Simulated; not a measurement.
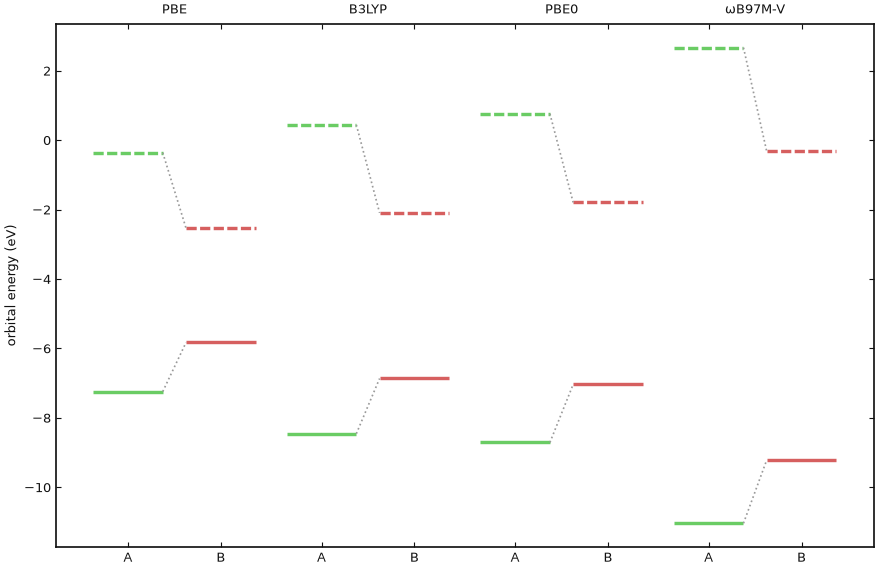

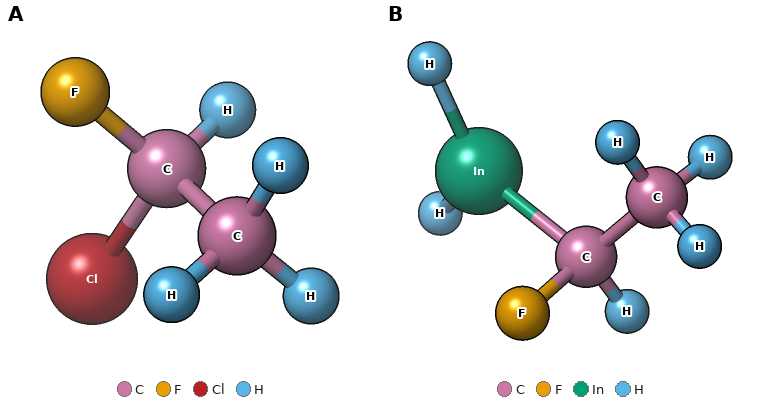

One change: A, C₂H₄ClF (SMILES C[C@H](F)Cl), becomes B, C₂H₆FIn (SMILES C[C@@H](F)[InH2]). Cl on C is replaced by InH₂. HOMO (solid) and LUMO (dashed) computed in def2-TZVPP at PBE0-D4/def2-TZVP geometries, both minima by their frequencies, gas phase. Empty levels above zero depend strongly on the basis.

> What does the change do to HOMO and LUMO?

PBE: the HOMO rises by 1.41 eV, the LUMO falls by 2.17 eV, and the separation goes from 6.88 to 3.29 eV. B3LYP: the HOMO rises by 1.59 eV, the LUMO falls by 2.53 eV, and the separation goes from 8.90 to 4.77 eV. PBE0: the HOMO rises by 1.67 eV, the LUMO falls by 2.55 eV, and the separation goes from 9.47 to 5.24 eV. ωB97M-V: the HOMO rises by 1.82 eV, the LUMO falls by 2.99 eV, and the separation goes from 13.70 to 8.89 eV.

> Do the functionals agree on the effect?

They agree on the direction for both levels; the HOMO shift lies between 1.41 and 1.82 eV and the LUMO shift between −2.99 and −2.17 eV, while the separations themselves differ by up to 6.8 eV between functionals.

Caveats: core potentials past krypton; spin-orbit coupling is left out, and with In it can shift these values.
